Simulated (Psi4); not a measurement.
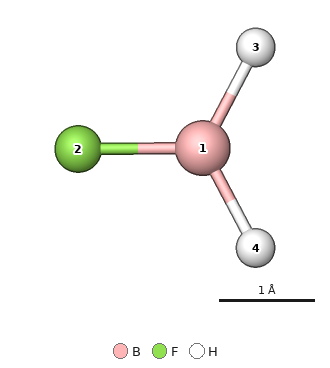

Figure 1. The structure (ball-and-stick view, seen on its broad side; atoms are numbered from 1 in the order of the input). Bond lengths as drawn: B–F 1.32 Å and B–H 1.20 Å.

Run report: BH2F, field calculation

BH2F, SMILES BF, computed with MP2-F12/aug-cc-pVDZ, RHF, DKH3, in an applied electric field (Psi4 1.11).

The geometry comes from this level: PBE0-D4/def2-TZVP.

### Input (run.py)
```python
import psi4

psi4.set_memory('1600 MB')
psi4.set_num_threads(1)
psi4.core.set_output_file('psi4.out', False)

with open('bfh2.xyz') as f:
    atoms = ''.join(f.readlines()[2:])
molecule = psi4.geometry('0 1\n' + atoms + 'symmetry c1\nno_reorient\nno_com')

psi4.set_options({
    'basis': 'aug-cc-pVDZ',
    'scf_type': 'df',
    'perturb_h': True,
    'perturb_with': 'dipole',
    'perturb_dipole': [0.001, 0.0, 0.0],
    'relativistic': 'dkh',
    'dkh_order': 3,
})

energy_value, wavefunction = psi4.energy('mp2-f12', molecule=molecule, return_wfn=True)
print(f'total energy {energy_value:.8f} hartree = {energy_value * 27.211386:.5f} eV')
```

### File bfh2.xyz
```
4
BFH2
B     -0.027300    -0.004000    -0.030800
F      1.061200    -0.296700     0.649900
H     -1.012500    -0.649100     0.186200
H      0.034200     0.889600    -0.825600
```

Run on 1 thread of Intel Xeon @ 2.50GHz (Skylake/Cascade Lake), 16 GiB of memory available, shared host.

Run as:
```bash
python run.py
```

### Output
```
Relativistic analytic gradients are not implemented yet, re-routing to finite differences.

   => Loading Basis Set <=

    Name: AUG-CC-PVDZ
    Role: ORBITAL
    Keyword: BASIS

         ---------------------------------------------------------
                                   SCF
                              RHF Reference
                        1 Threads,   1525 MiB Core
         ---------------------------------------------------------

  ==> Geometry <==

    Molecular point group: c1
    Full point group: C1

    Geometry (in Angstrom), charge = 0, multiplicity = 1:

       Center              X                  Y                   Z               Mass
    ------------   -----------------  -----------------  -----------------  -----------------
         B           -0.027300000000    -0.004000000000    -0.030800000000    11.009305360000
         F            1.061200000000    -0.296700000000     0.649900000000    18.998403162730
         H           -1.012500000000    -0.649100000000     0.186200000000     1.007825032230
         H            0.034200000000     0.889600000000    -0.825600000000     1.007825032230

  Running in c1 symmetry.

  Rotational constants: A =      7.44035  B =      0.52965  C =      0.49458 [cm^-1]
  Rotational constants: A = 223055.98825  B =  15878.44391  C =  14827.28245 [MHz]
  Nuclear repulsion =   27.191700197769585

  Charge       = 0
  Multiplicity = 1
  Electrons    = 16
  Nalpha       = 8
  Nbeta        = 8

  ==> Algorithm <==

  SCF Algorithm Type is DF.
  DIIS enabled.
  MOM disabled.
  Fractional occupation disabled.
  Guess Type is SAD.
  Energy threshold   = 1.00e-08
  Density threshold  = 1.00e-08
  Integral threshold = 1.00e-12

  ==> Primary Basis <==

  Basis Set: AUG-CC-PVDZ
    Blend: AUG-CC-PVDZ
    Number of shells: 28
    Number of basis functions: 64
    Number of Cartesian functions: 68
    Spherical Harmonics?: true
    Max angular momentum: 2

   => Loading Basis Set <=

    Name: (AUG-CC-PVDZ AUX)
    Role: RIFIT
    Keyword: DF_BASIS_F12

   => Loading Basis Set <=

    Name: (AUG-CC-PVDZ AUX)
    Role: DECON
    Keyword: BASIS_RELATIVISTIC

  ==> Integral Setup <==

  DFHelper Memory: AOs need 0.007 GiB; user supplied 1.118 GiB.
  SCF_SUBTYPE=INCORE selected. In-core MEM_DF algorithm will be used.
  Using in-core AOs.

  ==> MemDFJK: Density-Fitted J/K Matrices <==

    J tasked:                   Yes
    K tasked:                   Yes
    wK tasked:                   No
    Memory [MiB]:              1144
    Algorithm:                 Core
    Schwarz Cutoff:           1E-12
    Mask sparsity (%):       0.0000
    Fitting Condition:        1E-10

   => Auxiliary Basis Set <=

  Basis Set: (AUG-CC-PVDZ AUX)
    Blend: AUG-CC-PVDZ-RI
    Number of shells: 62
    Number of basis functions: 190
    Number of Cartesian functions: 222
    Spherical Harmonics?: true
    Max angular momentum: 3

  Perturbing V by 0.001000 mu(x).
    Computing 3-order Douglas-Kroll-Hess integrals.
    Adding Douglas-Kroll-Hess corrections to the potential integrals.
  Minimum eigenvalue in the overlap matrix is 2.4105799171E-04.
  Reciprocal condition number of the overlap matrix is 3.6470439706E-05.
    Using symmetric orthogonalization.

  ==> Pre-Iterations <==

  SCF Guess: Superposition of Atomic Densities via on-the-fly atomic UHF (no occupation information).

   -------------------------
    Irrep   Nso     Nmo
   -------------------------
     A         64      64
   -------------------------
    Total      64      64
   -------------------------

  ==> Iterations <==

                           Total Energy        Delta E     RMS |[F,P]|

   @DF-RHF iter SAD:  -124.58526157319817   -1.24585e+02   0.00000e+00
   @DF-RHF iter   1:  -125.39633665262571   -8.11075e-01   4.02588e-03 ADIIS/DIIS
   @DF-RHF iter   2:  -125.41270511163671   -1.63685e-02   2.53332e-03 ADIIS/DIIS
   @DF-RHF iter   3:  -125.42076850789707   -8.06340e-03   2.36770e-04 ADIIS/DIIS
   @DF-RHF iter   4:  -125.42094868324536   -1.80175e-04   2.32933e-05 DIIS
   @DF-RHF iter   5:  -125.42095137592962   -2.69268e-06   6.40947e-06 DIIS
   @DF-RHF iter   6:  -125.42095156753456   -1.91605e-07   1.95336e-06 DIIS
   @DF-RHF iter   7:  -125.42095158685595   -1.93214e-08   3.59726e-07 DIIS
   @DF-RHF iter   8:  -125.42095158754040   -6.84452e-10   3.79709e-08 DIIS
   @DF-RHF iter   9:  -125.42095158754748   -7.07701e-12   7.10567e-09 DIIS
  Energy and wave function converged.

  ==> Post-Iterations <==

    Orbital Energies [Eh]
    ---------------------

    Doubly Occupied:

       1A    -26.352534     2A     -7.683281     3A     -1.632408
       4A     -0.799621     5A     -0.709084     6A     -0.678215
       7A     -0.627954     8A     -0.486749

    Virtual:

       9A      0.042361    10A      0.045547    11A      0.053606
      12A      0.058279    13A      0.108394    14A      0.118799
      15A      0.126074    16A      0.210923    17A      0.242579
      18A      0.254722    19A      0.263106    20A      0.286818
      21A      0.287471    22A      0.337172    23A      0.353807
      24A      0.384022    25A      0.398791    26A      0.411495
      27A      0.449847    28A      0.468756    29A      0.498967
      30A      0.517439    31A      0.525917    32A      0.593425
      33A      0.629892    34A      0.635251    35A      0.837951
      36A      0.845127    37A      1.008543    38A      1.022367
      39A      1.110315    40A      1.121608    41A      1.132612
      42A      1.304699    43A      1.453365    44A      1.480578
      45A      1.584270    46A      1.600966    47A      1.621531
      48A      1.632528    49A      1.830709    50A      1.885287
      51A      1.921803    52A      2.023480    53A      2.157839
      54A      2.232269    55A      2.352300    56A      2.450421
      57A      2.624222    58A      2.821444    59A      3.633586
      60A      4.900126    61A      4.916314    62A      4.983585
      63A      5.047855    64A      5.064893

    Final Occupation by Irrep:
              A
    DOCC [     8 ]
    NA   [     8 ]
    NB   [     8 ]

  @DF-RHF Final Energy:  -125.42095158754748

   => Energetics <=

    Nuclear Repulsion Energy =             27.1917001977695847
    One-Electron Energy =                -227.2856113985584727
    Two-Electron Energy =                  74.6729596132414031
    Total Energy =                       -125.4209515875474779

Computation Completed

Properties will be evaluated at   0.000000,   0.000000,   0.000000 [a0]

Properties computed using the SCF density matrix

 Multipole Moments:

 ------------------------------------------------------------------------------------
     Multipole            Electronic (a.u.)      Nuclear  (a.u.)        Total (a.u.)
 ------------------------------------------------------------------------------------

 L = 1.  Multiply by 2.5417464519 to convert [e a0] to [Debye]
 Dipole X            :        -16.2876033           15.9417296           -0.3458737
 Dipole Y            :          4.7172416           -4.6294511            0.0877905
 Dipole Z            :         -9.7604602            9.5538884           -0.2065718
 Magnitude           :                                                    0.4123199

 ------------------------------------------------------------------------------------

	total time  =          1 seconds =       0.02 minutes

  //>>>>>>>>>>>>>>>>>>>>>>>>>>>>>>>>>>>//
  //               DFMP2               //
  //<<<<<<<<<<<<<<<<<<<<<<<<<<<<<<<<<<<//

   => Loading Basis Set <=

    Name: (AUG-CC-PVDZ AUX)
    Role: RIFIT
    Keyword: DF_BASIS_F12

	 --------------------------------------------------------
	                          DF-MP2
	      2nd-Order Density-Fitted Moller-Plesset Theory
	              RMP2 Wavefunction,   1 Threads

	 --------------------------------------------------------

   => Auxiliary Basis Set <=

  Basis Set: (AUG-CC-PVDZ AUX)
    Blend: AUG-CC-PVDZ-RI
    Number of shells: 62
    Number of basis functions: 190
    Number of Cartesian functions: 222
    Spherical Harmonics?: true
    Max angular momentum: 3

	 --------------------------------------------------------
	                 NBF =    64, NAUX =   190
	 --------------------------------------------------------
	   CLASS    FOCC     OCC    AOCC    AVIR     VIR    FVIR
	   PAIRS       0       8       8      56      56       0
	 --------------------------------------------------------

	-----------------------------------------------------------
	 ==================> DF-MP2 Energies <====================
	-----------------------------------------------------------
	 Reference Energy          =    -125.4209515875474779 [Eh]
	 Singles Energy            =      -0.0000000000000000 [Eh]
	 Same-Spin Energy          =      -0.0714881867698423 [Eh]
	 Opposite-Spin Energy      =      -0.2260972556577726 [Eh]
	 Correlation Energy        =      -0.2975854424276149 [Eh]
	 Total Energy              =    -125.7185370299750957 [Eh]
	-----------------------------------------------------------
	 ================> DF-SCS-MP2 Energies <==================
	-----------------------------------------------------------
	 SCS Same-Spin Scale       =       0.3333333333333333 [-]
	 SCS Opposite-Spin Scale   =       1.2000000000000000 [-]
	 SCS Same-Spin Energy      =      -0.0238293955899474 [Eh]
	 SCS Opposite-Spin Energy  =      -0.2713167067893271 [Eh]
	 SCS Correlation Energy    =      -0.2951461023792745 [Eh]
	 SCS Total Energy          =    -125.7160976899267553 [Eh]
	-----------------------------------------------------------

	total time  =          0 seconds =       0.00 minutes

  //>>>>>>>>>>>>>>>>>>>>>>>>>>>>>>>>>>>//
  //              MP2-F12              //
  //<<<<<<<<<<<<<<<<<<<<<<<<<<<<<<<<<<<//

 -----------------------------------------------------------
                      DF-MP2-F12/3C(FIX)
             Density-Fitted Explicitly Correlated
               2nd Order Moeller-Plesset Theory
                RMP2 Wavefunction,  1 Threads

 -----------------------------------------------------------

 Using DF INCORE algorithm

 ===> Forming the OBS and CABS <===

  Orbital Basis Set (OBS)
  Basis Set: AUG-CC-PVDZ
    Blend: AUG-CC-PVDZ
    Number of shells: 28
    Number of basis functions: 64
    Number of Cartesian functions: 68
    Spherical Harmonics?: true
    Max angular momentum: 2

  Complementary Auxiliary Basis Set (CABS)
    Orthogonalizing basis for space RIBS.
    0 linear dependencies will be 'removed'.
    Projecting out 'ALL' from 'RIBS' to obtain space 'CABS'
    0 linear dependencies will be 'removed'.
        Orbital space before projecting out:    (n = 1): 246
        Orbital space after projecting out:     (n = 1): 182

  Basis Set: CABS
    Blend: AUG-CC-PVDZ + AUG-CC-PVDZ-OPTRI
    Number of shells: 78
    Number of basis functions: 246
    Number of Cartesian functions: 292
    Spherical Harmonics?: true
    Max angular momentum: 4

  Auxiliary Basis Set
  Basis Set: (AUG-CC-PVDZ AUX)
    Blend: AUG-CC-PVDZ-RI
    Number of shells: 62
    Number of basis functions: 190
    Number of Cartesian functions: 222
    Spherical Harmonics?: true
    Max angular momentum: 3

  ----------------------------------------
      NOCC   NOBS   NCABS    NRI   NAUX
  ----------------------------------------
         8     64     182    246    190
  ----------------------------------------

 ===> Forming the Integrals <===
 No screening will be used to compute integrals
   Fock Matrix
   One-Electron Integrals
     Forming J
     Forming K

 ===> Forming the F12 Intermediate Tensors <===
   [J_AB]^(-1)
   V Intermediate
   X Intermediate
   C Intermediate
   B Intermediate

 ===> Computing F12/3C(FIX) Energy Correction <===

  i   j  |     E_F12(Singlet)     E_F12(Triplet)            E_F12
 ----------------------------------------------------------------------
  1   1  |    -0.026163281868     0.000000000000      -0.026163281868
  1   2  |     0.000132784370     0.000088145932       0.000220930302
  1   3  |     0.001233446621     0.000477720805       0.001711167426
  1   4  |     0.004525840258     0.000535725612       0.005061565870
  1   5  |     0.005189589213     0.000340672430       0.005530261643
  1   6  |     0.005785435256     0.000381749327       0.006167184583
  1   7  |     0.001096485746     0.000073712179       0.001170197925
  1   8  |     0.001072764034     0.000054563556       0.001127327590
  2   2  |    -0.032001926275     0.000000000000      -0.032001926275
  2   3  |     0.000107474172    -0.000092233834       0.000015240338
  2   4  |    -0.000439309109    -0.000495851407      -0.000935160516
  2   5  |     0.000244027618    -0.000215266300       0.000028761318
  2   6  |     0.000233897812    -0.000081339328       0.000152558483
  2   7  |    -0.000049191329    -0.000861198104      -0.000910389432
  2   8  |     0.000359740268    -0.000836493011      -0.000476752742
  3   3  |    -0.003613113648     0.000000000000      -0.003613113648
  3   4  |    -0.007193948881    -0.001926087380      -0.009120036260
  3   5  |    -0.007469718226    -0.002553963863      -0.010023682089
  3   6  |    -0.008359537372    -0.002842835616      -0.011202372988
  3   7  |    -0.001767529239    -0.000551575067      -0.002319104306
  3   8  |    -0.001406854065    -0.000685489360      -0.002092343426
  4   4  |    -0.004948365829     0.000000000000      -0.004948365829
  4   5  |    -0.003936102413    -0.003293338791      -0.007229441204
  4   6  |    -0.004100744726    -0.003635071786      -0.007735816512
  4   7  |    -0.002975325258    -0.000495565201      -0.003470890459
  4   8  |    -0.001978908261    -0.001083517322      -0.003062425583
  5   5  |    -0.005413116973     0.000000000000      -0.005413116973
  5   6  |    -0.004202916874    -0.004133667695      -0.008336584569
  5   7  |    -0.001511234443    -0.001043817364      -0.002555051807
  5   8  |    -0.003077305917    -0.000281548392      -0.003358854309
  6   6  |    -0.006615971983     0.000000000000      -0.006615971983
  6   7  |    -0.000987595747    -0.001045147346      -0.002032743093
  6   8  |    -0.000938731884    -0.001024598982      -0.001963330865
  7   7  |    -0.003534681377     0.000000000000      -0.003534681377
  7   8  |    -0.005560661685    -0.000913022613      -0.006473684299
  8   8  |    -0.003411742530     0.000000000000      -0.003411742530

 ===> DF-MP2-F12/3C(FIX) Energies <===

     RHF Reference Energy:              -125.420951587547
     CABS Singles Correction:            -0.022213650225
     CABS-corrected Reference Energy:   -125.443165237772
     MP2 Correlation Energy:             -0.297585442428
     F12/3C(FIX) Correction Energy:      -0.147815669464
     MP2-F12/3C(FIX) Correlation Energy: -0.445401111892
  Total DF-MP2-F12/3C(FIX) Energy:      -125.888566349664

	total time  =          6 seconds =       0.10 minutes
```

### Standard output
```
total energy -125.88856635 hartree = -3425.60237 eV
```

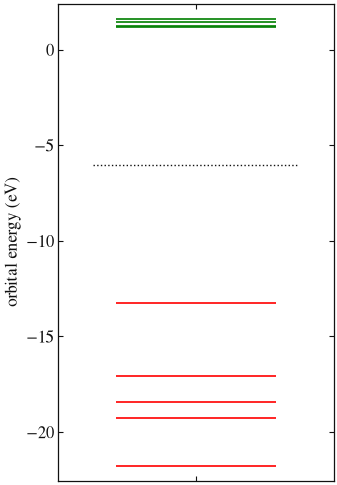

Figure 2. Orbital energies near the frontier (SCF reference); the dotted line parts filled from empty levels, and levels within 0.02 eV of each other stand side by side. Highest filled −13.25 eV, lowest empty 1.15 eV, 14.40 eV apart.

### Key numbers

- outcome: converged
- total energy: −125.888566 hartree
- SCF energy: −125.420952 hartree
- MP2 energy: −125.718537 hartree
- correlation energy: −0.445401 hartree
- basis functions: 64
- HOMO of the SCF reference: −13.25 eV
- LUMO of the SCF reference: 1.15 eV
- wall time: 8.4 s
- peak memory: 0.6 GiB
